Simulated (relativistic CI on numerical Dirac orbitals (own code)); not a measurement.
```
atom Ni  Z=28  charge=3  electrons=25
nucleus A=58  rms_radius_fm=3.7757
hamiltonian dirac-coulomb  breit=on  qed=on  c_scale=1
orbitals kli  potential=per-configuration
slater_scale 0.9
correlation none
mixing on
configurations
  [Ar] 3d7
  [He] 2s2 2p5 3s2 3p6 3d8
end
absorption L2,3 T=300 lorentz=0.4 gauss=0.3
crystal_field Oh 10Dq=19250
```

Command (the task file carries these settings):
```bash
python run_levels.py task.json out
```

Multiplet model: relativistic Dirac–Coulomb–Breit theory, one configuration a step, Slater integrals scaled by 0.9, 300 K, Voigt broadening (Lorentzian 0.4 eV, Gaussian 0.3 eV full widths), computed with a radial Dirac CI code.

The L₂,₃ X-ray absorption spectrum that results, with the strongest transitions as sticks:

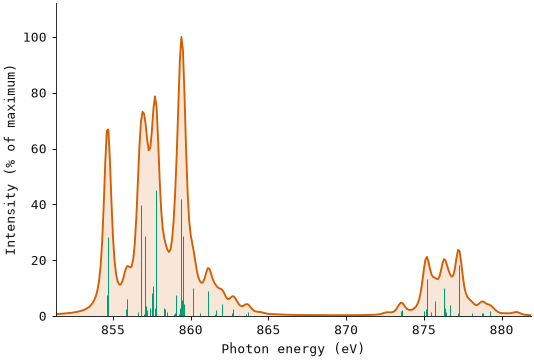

The main maxima lie at 854.7 eV (67), 856.9 eV (73), 857.7 eV (79), 859.4 eV (100), 861.1 eV (17), 862.7 eV (7), 875.2 eV (21), 876.3 eV (20) and 877.2 eV (24), heights in % of the largest; the centroid is at 861.2 eV. The lower edge holds 0.82 of the intensity (branching ratio, edges parted at 870 eV, split at the minimum of the curve and uncertain by about 0.02), and the core spin-orbit splitting of the orbitals is 18.1 eV. The ground state has S = 1.50.

Caveat: free-ion energies, so absolute edge positions are off by a few eV from solids.
